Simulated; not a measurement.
# Layer-resolved density of states of 1T-TiSe₂ monolayer

The density of states of 1T-TiSe₂ monolayer, projected onto the atoms of each layer (PBE-D3(BJ), 48 × 48 k-points in the plane). Symbols along the top name the layers, the dashed line is the Fermi level. The brightest or darkest 1 % of values share one colour.

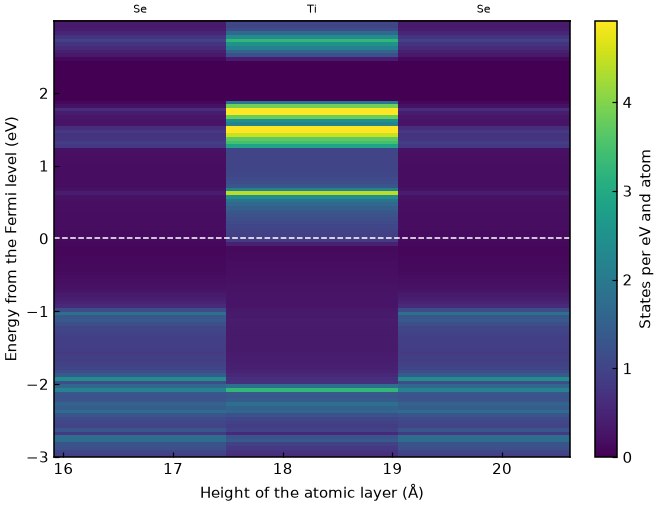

Within 1 eV of the Fermi level the Ti layer at 18.3 Å has the most states, 0.86 per eV and atom, and the Se layers at 16.7 and 19.8 Å the fewest, 0.22.

Unless a measurement is named, the values are calculated.

Cost of the run (SCF, bands and DOS, PBE-D3(BJ), TiSe2, 3 atoms, k-mesh 48×48×1, cutoff 420 eV): 68 s of wall time on 4 threads of Arm Neoverse V2, shared host.
